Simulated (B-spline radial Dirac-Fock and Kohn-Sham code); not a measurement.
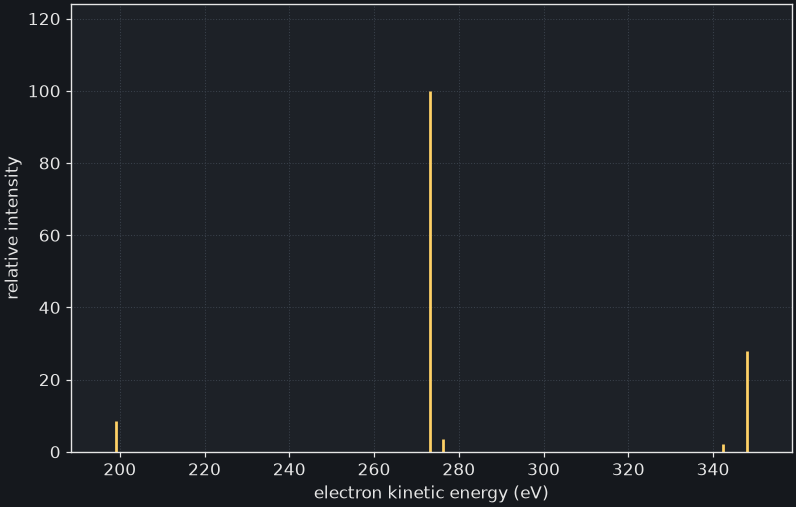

The Auger multiplet of an N5 hole with both final holes in O23, as sticks. Kinetic energies count from the vacuum level; very weak lines are left out. Lines are named by their largest jj component, which in light atoms can differ from the customary names. System: Cm³⁺, configuration [Rn] 5f7, inside a Watson sphere of charge −3 and radius 2.7 Å that stands in for a crystal. The calculation used Dirac–Fock ΔSCF energies in intermediate coupling of the two holes, Coulomb rates, valence shells as spectators (a B-spline radial code).

Question: Which of the lines shown has the highest kinetic energy, and why?

Answer: N5-O3O3 J=2 at 348.1 eV: its two-hole final state is the least tightly bound of those shown, so the most energy is left to the electron.

Question: How wide is the N5 level from this decay?

Answer: 0.0352 eV from this multiplet.

Question: Which line is strongest?

Answer: N5-O2O3 J=2 at 273.3 eV, 70 % of the multiplet.
